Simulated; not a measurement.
Single-point calculation, with input and output: AcS4

AcS4 (slab, 5 atoms in the cell), computed with DFT PBE+D3(BJ), scalar-relativistic, plane waves, PAW, no spin polarisation.

It belongs to a series of runs on one base structure; here: (0 0 1) slab cut from the bulk. Figures and captions count atoms from 1; the log counts them from 0 in places.

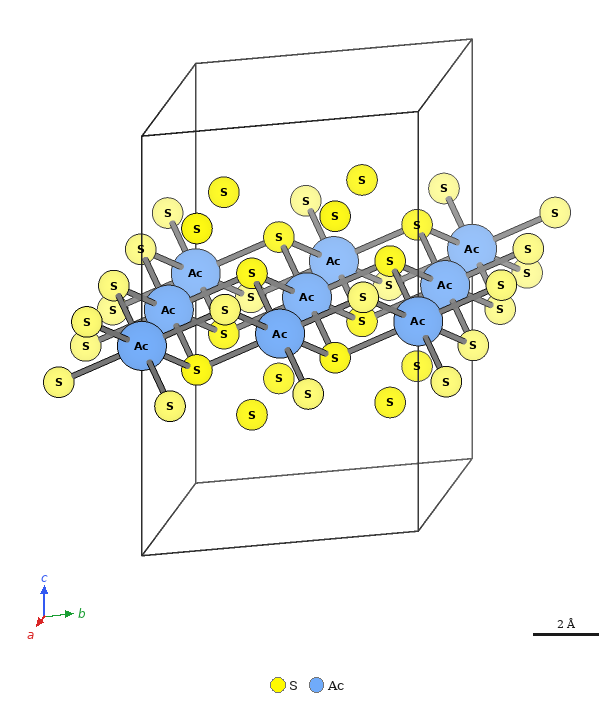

Fig. 1: The structure as given in the input (ball-and-stick view of the 2 × 2 repeat of the cell, with the vacuum cut short, seen slightly off an axis; neighbours outside the cell are drawn fainter).

**Input file**
```yaml
crystal:
  lattice:
    - [4.5684803868, 0.0, 0.0]
    - [-2.2842401934, 3.9564200716, 0.0]
    - [0.0, 0.0, 21.5231073696]
  atoms:
    - { symbol: S, position: [0.3333333333, 0.6666666667, 0.3484626951] }
    - { symbol: S, position: [0.6666666667, 0.3333333333, 0.4397885683] }
    - { symbol: Ac, position: [0.0, 0.0, 0.5] }
    - { symbol: S, position: [0.3333333333, 0.6666666667, 0.5602114317] }
    - { symbol: S, position: [0.6666666667, 0.3333333333, 0.6515373049] }
basis:
  ecutwfc: 600
  ecutrho_ratio: 5
kpoints:
  mp_grid: { grid: [9, 9, 1] }
hamiltonian:
  xc: pbe
  dispersion: d3bj
scf:
  occupations: { method: gaussian, width: 0.1 }
output:
  forces: true
  eigenvalues: true
efield:
  axis: 3
  dipole_correction: true
  ramp_width: 0.04
```

Machine: 2 threads of Arm Neoverse V2, 24 GiB of memory available, shared host.

Command:
```bash
dft run input.yaml --threads 2 --pin off --max-ram 5632MiB --backend cpu --events-out ev --progress --plain --runs-dir out
```

**Log**
```
Engine: dft, aarch64-unknown-linux-gnu
Pseudopotentials: kind: paw
Pseudopotential: S, paw, valence charge 6, recommended cutoff 420 eV (normal), S.paw
Pseudopotential: Ac, paw, valence charge 21, recommended cutoff 590 eV (normal), Ac.paw
Functional definition: PBE
  parameter kappa = 0.804
  parameter beta = 0.06672455060314922
  exchange = pbe_x(kappa = kappa, mu = beta*pi^2/3)
  correlation = pbe_c(beta = beta)
Crystal: 5 atoms, lattice volume = 389.026 Å³
Basis set: ecut = 600 eV, 12871 PW (Γ), exchange–correlation on 90×90×400 points (8 copies of the dense FFT grid, shifted against one another)
Bands: 28, of which v1, the nominal top of the filled ones, is band 23 counted from 1 (22 counted from 0)
Symmetry: 6 space group operations
k-points: 12 of 81 (time reversal used)
Non-local potential: S, projectors of the file, l = 0: 2, l = 1: 2, l = 2: 2
Non-local potential: Ac, projectors of the file, l = 0: 3, l = 1: 3, l = 2: 3, l = 3: 3
PAW form: soft (Blöchl's): semilocal exchange-correlation on the pseudo side does not see the compensation charge
PAW one-centre angular grid: S, 110 points (default); XC on 64 Gauss nodes
PAW one-centre angular grid: Ac, 590 points (default); XC on 64 Gauss nodes
Initial density: superposition of atomic densities (neutral atoms: chi_scale 0, normalization atom)
Initial wavefunctions: pseudopotential atomic-orbital guess
Functional: x = pbe(κ = 0.804, μ = 0.2195149727645171), c = pbe(β = 0.06672455060314922)
SCF iter   1: F=—  HF=-19643.364769 eV  |F-HF|=—  |Δ(HF+E_count)|=         —  Δρ=2.02e-2  dr2=5.22e0  ethr=3.10e-3  p=0.000 e·Å  D=9.78e-15 V/Å  ΔV_dip=-0.00 eV  dr2_dipole=1.94e-6  V_vac-E_F(+/−)=6.91/6.91 eV  ⟨swp⟩=12.2  Hψ=2031  notcnv=0
efield: sawtooth ramp at fractional position 0.9800 (placed from the atoms, in the widest stretch of the axis that holds none; the zero of the levels goes with the place), width 0.0400; the density the first Hamiltonian is built on has a dipole p = 0.000 e·Å; the dipole correction subtracts the counter field D = 9.78e-15 V/Å, which shifts the + side's vacuum level by -0.00 eV against the − side's; the planar-averaged density in the ramp window peaks in size at 7.7e-7 e/Å³
preconditioner: auto → LDOS  [metal: Δε(μ)=0.003 eV  Ē_g=8.474 eV  σ=0.100 eV  W_gap=0.02  n_scr=54 (ndim 8)  ℏωp=10.8 eV  f_vac=0.566  D(μ)=28.18/eV (n_scr^D=330)  β→1.0]
SCF iter   2: F=—  HF=-19643.074169 eV  |F-HF|=—  |Δ(HF+E_count)|=   2.91e-1  Δρ=1.80e-2  dr2=2.76e0  ethr=3.10e-3  p=-0.000 e·Å  D=-6.29e-6 V/Å  ΔV_dip=0.00 eV  dr2_dipole=2.15e-6  V_vac-E_F(+/−)=6.92/6.92 eV  ⟨swp⟩=3.0  Hψ=679  notcnv=0
SCF iter   3: F=—  HF=-19643.094806 eV  |F-HF|=—  |Δ(HF+E_count)|=   2.06e-2  Δρ=2.22e-2  dr2=3.62e0  ethr=3.10e-3  p=0.000 e·Å  D=1.04e-5 V/Å  ΔV_dip=-0.00 eV  dr2_dipole=2.63e-6  V_vac-E_F(+/−)=6.80/6.80 eV  ⟨swp⟩=2.0  Hψ=518  notcnv=0
SCF iter   4: F=—  HF=-19642.821703 eV  |F-HF|=—  |Δ(HF+E_count)|=   2.73e-1  Δρ=5.93e-3  dr2=8.43e-1  ethr=3.10e-3  p=0.000 e·Å  D=1.14e-5 V/Å  ΔV_dip=-0.00 eV  dr2_dipole=5.86e-7  V_vac-E_F(+/−)=6.79/6.79 eV  ⟨swp⟩=2.2  Hψ=438  notcnv=0
SCF iter   5: F=—  HF=-19642.773842 eV  |F-HF|=—  |Δ(HF+E_count)|=   4.79e-2  Δρ=3.16e-3  dr2=2.11e-1  ethr=1.87e-3  p=-0.000 e·Å  D=-8.34e-7 V/Å  ΔV_dip=0.00 eV  dr2_dipole=4.28e-7  V_vac-E_F(+/−)=6.72/6.72 eV  ⟨swp⟩=2.0  Hψ=404  notcnv=0
SCF iter   6: F=—  HF=-19642.759601 eV  |F-HF|=—  |Δ(HF+E_count)|=   1.42e-2  Δρ=1.15e-3  dr2=1.74e-2  ethr=4.69e-4  p=0.000 e·Å  D=1.85e-5 V/Å  ΔV_dip=-0.00 eV  dr2_dipole=8.31e-6  V_vac-E_F(+/−)=6.67/6.67 eV  ⟨swp⟩=2.0  Hψ=349  notcnv=0
SCF iter   7: F=—  HF=-19642.758498 eV  |F-HF|=—  |Δ(HF+E_count)|=   1.10e-3  Δρ=7.93e-4  dr2=2.75e-3  ethr=3.86e-5  p=-0.000 e·Å  D=-6.57e-5 V/Å  ΔV_dip=0.00 eV  dr2_dipole=1.81e-4  V_vac-E_F(+/−)=6.65/6.65 eV  ⟨swp⟩=2.6  Hψ=532  notcnv=0
SCF iter   8: F=—  HF=-19642.758334 eV  |F-HF|=—  |Δ(HF+E_count)|=   1.64e-4  Δρ=5.42e-4  dr2=1.61e-3  ethr=6.11e-6  p=0.000 e·Å  D=7.62e-5 V/Å  ΔV_dip=-0.00 eV  dr2_dipole=2.96e-4  V_vac-E_F(+/−)=6.66/6.66 eV  ⟨swp⟩=2.6  Hψ=543  notcnv=0
SCF iter   9: F=—  HF=-19642.758227 eV  |F-HF|=—  |Δ(HF+E_count)|=   1.07e-4  Δρ=1.24e-4  dr2=9.83e-5  ethr=3.57e-6  p=-0.000 e·Å  D=-1.61e-5 V/Å  ΔV_dip=0.00 eV  dr2_dipole=7.77e-6  V_vac-E_F(+/−)=6.66/6.66 eV  ⟨swp⟩=1.0  Hψ=336  notcnv=0
SCF iter  10: F=—  HF=-19642.758311 eV  |F-HF|=—  |Δ(HF+E_count)|=   8.38e-5  Δρ=3.84e-5  dr2=7.94e-6  ethr=2.18e-7  p=0.000 e·Å  D=1.92e-6 V/Å  ΔV_dip=-0.00 eV  dr2_dipole=9.43e-8  V_vac-E_F(+/−)=6.66/6.66 eV  ⟨swp⟩=2.2  Hψ=531  notcnv=0
SCF iter  11: F=—  HF=-19642.758319 eV  |F-HF|=—  |Δ(HF+E_count)|=   7.75e-6  Δρ=8.81e-6  dr2=1.02e-6  ethr=1.76e-8  p=0.000 e·Å  D=1.73e-6 V/Å  ΔV_dip=-0.00 eV  dr2_dipole=5.14e-9  V_vac-E_F(+/−)=6.67/6.67 eV  ⟨swp⟩=2.0  Hψ=538  notcnv=0
SCF iter  12: F=-19642.758319 eV  HF=-19642.758319 eV  |F-HF|=5.13e-9  |Δ(HF+E_count)|=   2.15e-7  Δρ=3.60e-6  dr2=8.62e-8  ethr=2.22e-10  p=0.000 e·Å  D=2.87e-7 V/Å  ΔV_dip=-0.00 eV  dr2_dipole=2.78e-9  V_vac-E_F(+/−)=6.67/6.67 eV  ⟨swp⟩=7.0  Hψ=1963  notcnv=0
SCF 1 converged in 12 iterations: F = -19642.758319 eV  dr2 = 8.62e-8
  greatest PAW one-centre occupation: 0.994 electrons in one spin orbital (limit 2), on the Ac atom at site 2 (counted from 0), in its partial waves of l = 2
```

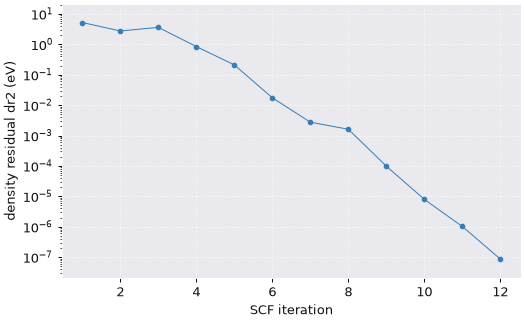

Fig. 2: Convergence of the self-consistent field: density residual dr2 against the SCF iteration. The residual falls almost steadily, with no more than small rises.

```
SCF converged after 12 iterations
Free energy (F): -19642.758319 eV
Harris-Foulkes:  -19642.758319 eV  (|F-HF|=5.13e-9)
Internal energy: -19642.650654 eV  (E = F + TS)
E sigma→0 (E₀):  -19642.704486 eV
Entropy (-TS):   -0.107665 eV (-21.533 meV/atom)
Fermi energy:    -2.197820 eV
Dipole field:    D = -0.000051 V/Å  (p = -0.000109 e·Å, saw-weighted, corrected)
Work function:   Φ+ = 6.6673 eV   Φ− = 6.6662 eV
Levels:          The Fermi level and band energies are counted from a zero that moves with the ramp; work functions are not
--- Per-component energies (eV) ---
  E_band       = -1099.712885
  E_kinetic    = 811.265279
  E_local      = -22269.179260  (includes V_loc(G=0)·N_el)
  E_nonlocal   = 746.095379
  E_hartree    = 10314.392109
  E_xc         = -997.760327
  E_vxc        = -560.339727  (∫ρ·V_xc dr)
  E_paw        = -14051.530347  (= ΣΔE_a)
  E_vpaw       = -456.365720  (= ΣTr[D̂ρ^β])
  E_aug_tail   = 0.000653  (compensation charges beyond the density's cutoff)
  E_efield     = 0.000000  (sawtooth field / dipole correction)
  E_vefield    = 0.000000  (∫n·V_field dr)
  E_ewald      = 5805.661718
  E_disp       = -1.595858  (pairwise vdW)
  E_smearing   = -0.107665  (= −TS)
  E_closure    = -0.000000  (closes the sum)
  Σ components = -19642.758319   (vs F -19642.758319, Δ=0.00e0)
--- Forces (eV/Å), atoms counted from 1 ---
  atom   1  S      0.00000000     0.00000000     0.98872323
  atom   2  S     -0.00000000    -0.00000000    -0.64063207
  atom   3  Ac     0.00000000     0.00000000     0.00000264
  atom   4  S      0.00000000     0.00000000     0.64060353
  atom   5  S     -0.00000000    -0.00000000    -0.98870075
  max |Σ_I F_I| component: 3.41e-6 eV/Å
--- Band table (eV; the first three rows and the last of 12) ---
  k-point 0: bands = ["-75.4830", "-75.4683", "-75.4683", "-75.4361", "-75.4361", "-36.2922", "-16.5720", "-16.0235", "-16.0235", "-14.2686", "-13.3012", "-12.7833", "-12.5119", "-5.1008", "-5.1008", "-4.8059", "-3.7959", "-3.4931", "-3.4931", "-2.7762", "-2.3961", "-2.3961", "-2.2198", "-2.1715", "-2.1715", "1.2977", "1.2977", "2.1451"]
  k-point 1: bands = ["-75.4830", "-75.4683", "-75.4683", "-75.4361", "-75.4361", "-36.2905", "-16.5360", "-16.2058", "-16.0383", "-14.0525", "-13.3218", "-12.7683", "-12.5782", "-5.0275", "-5.0251", "-4.8271", "-3.7771", "-3.7043", "-3.5699", "-2.6459", "-2.4981", "-2.3941", "-2.2889", "-2.1529", "-2.0527", "1.2675", "1.4295", "2.2370"]
  k-point 2: bands = ["-75.4830", "-75.4683", "-75.4683", "-75.4361", "-75.4361", "-36.2861", "-16.5793", "-16.4080", "-16.0753", "-13.6755", "-13.3594", "-12.7652", "-12.6678", "-4.9921", "-4.8411", "-4.8330", "-4.0199", "-3.7230", "-3.6987", "-2.6771", "-2.5145", "-2.3943", "-2.2212", "-2.1217", "-1.9708", "1.2158", "1.7873", "2.2967"]
  k-point 11: bands = ["-75.4830", "-75.4683", "-75.4683", "-75.4361", "-75.4361", "-36.2755", "-16.7295", "-16.7295", "-16.1433", "-13.1049", "-13.1049", "-12.8745", "-12.8745", "-5.1499", "-4.5794", "-4.5794", "-4.1564", "-4.1564", "-3.9409", "-2.6479", "-2.2136", "-2.2136", "-2.1803", "-2.1210", "-2.1210", "1.5424", "2.1478", "2.1478"]
```

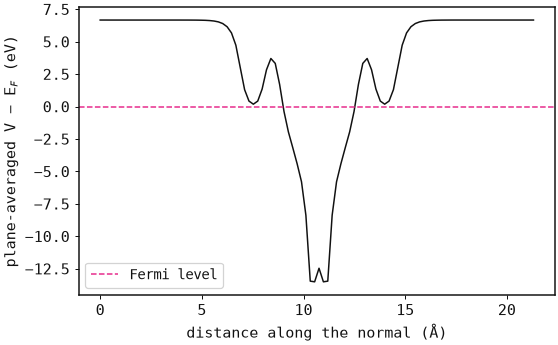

Fig. 3: Plane average of the electrostatic potential energy of an electron across the cell, from the Fermi level. The vacuum level lies 6.67 eV above the Fermi level.

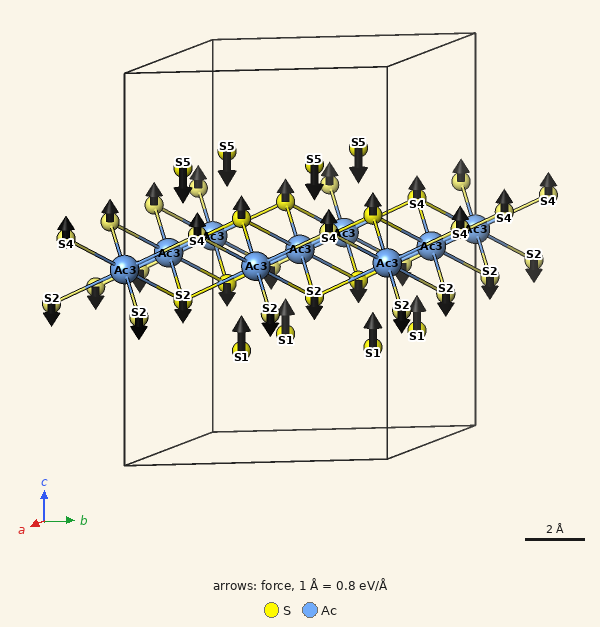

Fig. 4: Forces on the atoms as black arrows (ball-and-stick view of the 2 × 2 repeat of the cell, with the vacuum cut short, seen slightly off an axis; neighbours outside the cell are drawn fainter; atoms are numbered from 1 in the order of the input). The largest act on S1, S5 (0.99 eV/Å); S2, S4 (0.64 eV/Å). The geometry is not a stationary point of this energy.

**Summary**

```json
{"quantity": "outcome", "value": "converged"}
{"quantity": "electrons treated", "value": "45"}
{"quantity": "free energy", "value": "−19642.7583 eV"}
{"quantity": "work function, top face", "value": "6.67 eV"}
{"quantity": "work function, bottom face", "value": "6.67 eV"}
{"quantity": "Fermi energy", "value": "−2.198 eV"}
{"quantity": "gap on the k-point mesh", "value": "none (metallic)"}
{"quantity": "work function (upper face)", "value": "6.67 eV"}
{"quantity": "largest force (length of the vector)", "value": "0.989 eV/Å"}
{"quantity": "wall time", "value": "13 s (CPU time 26 s)"}
{"quantity": "peak memory", "value": "1.3 GiB"}
```

Spin–orbit coupling is left out, which matters for Ac. The cell holds an odd number of electrons but the run has no spin polarisation.
